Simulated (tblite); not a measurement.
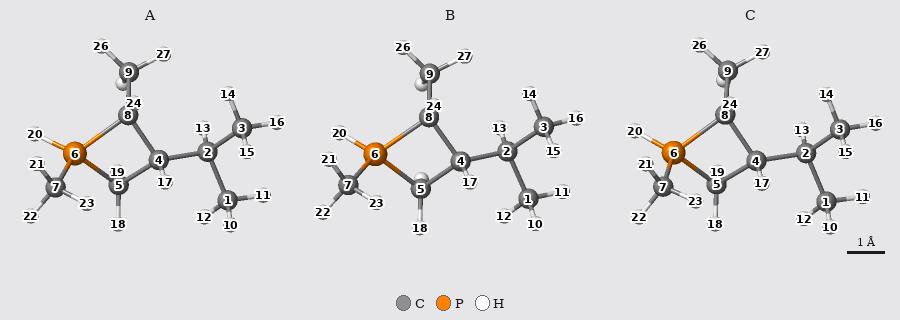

3 geometries from one relaxation of C8H18P (charge +1), in shuffled order. Style: ball-and-stick. Shown at a tilt.

Theory: GFN2-xTB geometry optimisation, gas phase in tblite 0.8.0. 

**Put them in the order of the run, from the start to the converged end.**

C, A, B. They are steps 0, 26, 86, at +0.298 eV, +0.033 eV relative to the last. An H atom moves most after the best rigid fit: 0.55 Å. By element the largest moves are H 0.55 Å, C 0.42 Å, P 0.09 Å. Some distances before and after: H–P 1.424 → 1.384 Å, C–P 1.801 → 1.838 Å, C–P 1.790 → 1.819 Å, C–P 1.778 → 1.804 Å. Among the angles between lasting bonds that change: C–P–H 121.2° → 109.3°, C–P–C 108.2° → 117.8°, C–P–C 108.7° → 115.2°. After 86 geometry steps the energy has fallen by 0.298 eV.

Time and hardware: the GFN2-xTB geometry optimisation behind this (27 atoms in its input) took 0.87 s (wall time) on one thread of Arm Neoverse V1, with a peak memory of 0.18 GiB. The host was shared, so the time is rough.
